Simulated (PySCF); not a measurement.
## Run report: C2H11NOSi4, NMR shielding calculation

System: C2H11NOSi4.
Method: GIAO PBE0/pcSseg-1 NMR shielding, non-relativistic, gas phase (PySCF 2.14.0).

The geometry comes from this level: GFN2-xTB. It belongs to a series of runs on one base structure; here: H on Si replaced by NHCHO. Figures and captions count atoms from 1; the log counts them from 0 in places.

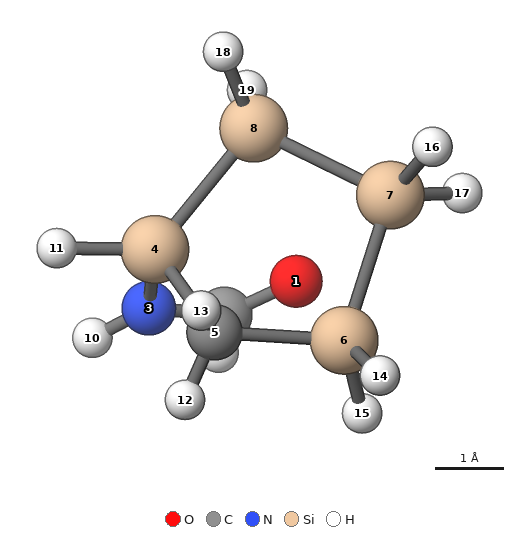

**Figure 1.** The input geometry (ball-and-stick view, seen at a tilt; atoms are numbered from 1 in the order of the input).

### The input
```
{"job": {"kind": "nmr", "xc": "PBE0", "basis": "pcSseg-1"}, "charge": 0, "multiplicity": 1}
O      0.843045     0.516095     1.577548
C      1.948804     0.271861     1.132406
N      2.194435     0.119203    -0.160914
Si     0.808519     0.240974    -1.287630
C     -0.133783    -1.408440    -1.076232
Si    -1.218560    -1.519605     0.514217
Si    -2.018257     0.633722     0.867955
Si    -0.581972     1.909133    -0.458076
H      2.822473     0.170303     1.801316
H      3.140232    -0.077085    -0.441287
H      1.583033     0.215428    -2.542793
H      0.560388    -2.249012    -1.096638
H     -0.785009    -1.539630    -1.941305
H     -2.231628    -2.555427     0.233308
H     -0.393204    -2.103827     1.577528
H     -3.428249     0.764721     0.436829
H     -2.074380     1.029948     2.277481
H     -1.223966     2.597838    -1.599756
H      0.178275     2.993050     0.178580
```

The first line tells a small driver script what to run in PySCF; the rest is the geometry in Å.

Run on 1 CPU thread, shared host.

Run as:
```bash
OMP_NUM_THREADS=1 python <driver script> task.json out
```

### The program's output
```
coarse grid: 17640 points
cycle   1  E = -1369.8511772596  dE =  8.218e-01  |g| = 8.291e-01  |ddm| = 4.027e+00
cycle   2  E = -1369.3737939148  dE =  4.774e-01  |g| = 1.727e+00  |ddm| = 2.254e+00
cycle   3  E = -1369.9769266532  dE = -6.031e-01  |g| = 2.594e-01  |ddm| = 1.791e+00
cycle   4  E = -1369.9899023590  dE = -1.298e-02  |g| = 9.245e-02  |ddm| = 2.685e-01
cycle   5  E = -1369.9917474034  dE = -1.845e-03  |g| = 1.608e-02  |ddm| = 9.082e-02
cycle   6  E = -1369.9918045015  dE = -5.710e-05  |g| = 5.493e-03  |ddm| = 2.643e-02
cycle   7  E = -1369.9918117729  dE = -7.271e-06  |g| = 1.386e-03  |ddm| = 6.667e-03
final grid: 151416 points
cycle   8  E = -1370.0428708518  dE = -1.157e-05  |g| = 1.208e-02  |ddm| = 2.966e-02
cycle   9  E = -1370.0427931347  dE =  7.772e-05  |g| = 2.325e-02  |ddm| = 2.564e-02
cycle  10  E = -1370.0428985334  dE = -1.054e-04  |g| = 2.277e-03  |ddm| = 1.792e-02
cycle  11  E = -1370.0428997399  dE = -1.207e-06  |g| = 3.308e-04  |ddm| = 2.663e-03
cycle  12  E = -1370.0428997675  dE = -2.751e-08  |g| = 8.500e-05  |ddm| = 5.054e-04
cycle  13  E = -1370.0428997694  dE = -1.922e-09  |g| = 2.663e-05  |ddm| = 1.458e-04
cycle  14  E = -1370.0428997696  dE = -1.883e-10  |g| = 4.485e-06  |ddm| = 3.895e-05
```

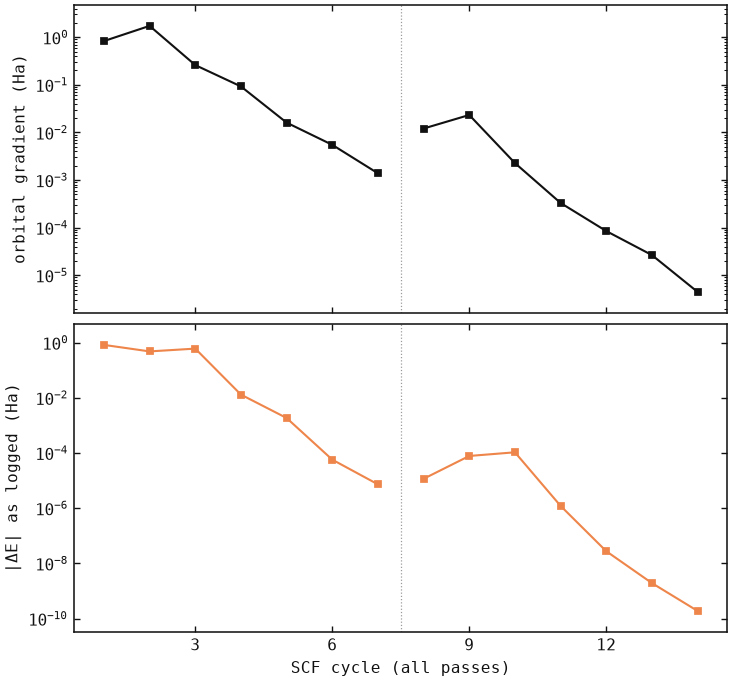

**Figure 2.** Convergence of the self-consistent field: orbital gradient and size of the energy change against the SCF cycle. The dotted line marks the change from a coarse to the final integration grid. The first 7 cycles use a coarse grid, the final grid takes over at cycle 8, and the field converges after 14 cycles in all.

```
converged SCF energy = -1370.0428997696

GIAO shielding tensors (ppm)
atom      isotropic    diamagn.    paramagn.     s11        s22        s33       span
  0 O      -92.871     404.251    -497.122   -368.709   -185.550    275.647    644.356
  1 C       16.120     246.530    -230.410    -68.328     16.717     99.971    168.299
  2 N      126.550     332.122    -205.571     15.471    164.000    200.180    184.709
  3 Si     364.875     881.678    -516.803    320.363    352.891    421.371    101.007
  4 C      189.490     258.685     -69.195    172.637    196.203    199.631     26.994
  5 Si     413.144     879.786    -466.642    376.159    404.013    459.260     83.100
  6 Si     466.855     879.944    -413.089    452.512    460.678    487.375     34.863
  7 Si     469.021     880.713    -411.692    455.475    458.044    493.544     38.069
  8 H       23.479      27.127      -3.648     19.380     22.666     28.392      9.011
  9 H       26.755      32.260      -5.505     22.301     25.410     32.555     10.254
 10 H       26.562      30.156      -3.595     22.823     24.395     32.467      9.644
 11 H       31.387      32.061      -0.674     26.084     28.199     39.879     13.794
 12 H       32.173      31.957       0.216     26.814     28.897     40.810     13.996
 13 H       27.400      28.930      -1.530     23.030     25.010     34.159     11.128
 14 H       27.762      29.809      -2.047     24.501     25.555     33.231      8.730
 15 H       28.232      28.927      -0.696     24.350     25.008     35.336     10.986
 16 H       27.934      28.827      -0.893     24.325     24.923     34.554     10.229
 17 H       28.316      29.189      -0.872     24.177     25.053     35.719     11.542
 18 H       28.134      29.071      -0.937     24.354     25.854     34.194      9.840
```

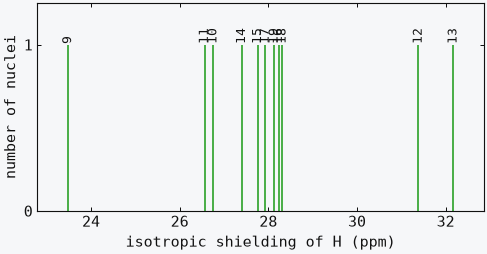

**Figure 3.** Isotropic shieldings of the hydrogen nuclei in this fixed geometry, labelled by atom number; shielding grows to the right, so chemical shift grows to the left. The least shielded is H9 (23.5 ppm), the most shielded H13 (32.2 ppm).

### Key numbers

```json
{"quantity": "outcome", "value": "converged"}
{"quantity": "total energy", "value": "−1370.042900 hartree"}
{"quantity": "HOMO", "value": "−7.48 eV"}
{"quantity": "LUMO", "value": "−0.48 eV"}
{"quantity": "dipole moment", "value": "3.76 D"}
{"quantity": "isotropic shielding, O", "value": "−92.9 ppm"}
{"quantity": "isotropic shielding, C", "value": "16.1 to 189.5 ppm"}
{"quantity": "isotropic shielding, N", "value": "126.6 ppm"}
{"quantity": "isotropic shielding, Si", "value": "364.9 to 469.0 ppm"}
{"quantity": "isotropic shielding, H", "value": "23.5 to 32.2 ppm"}
{"quantity": "wall time", "value": "48 s"}
{"quantity": "peak memory", "value": "1 GiB"}
```

Hardware used: one thread of Arm Neoverse V1. The machine was shared with other jobs.
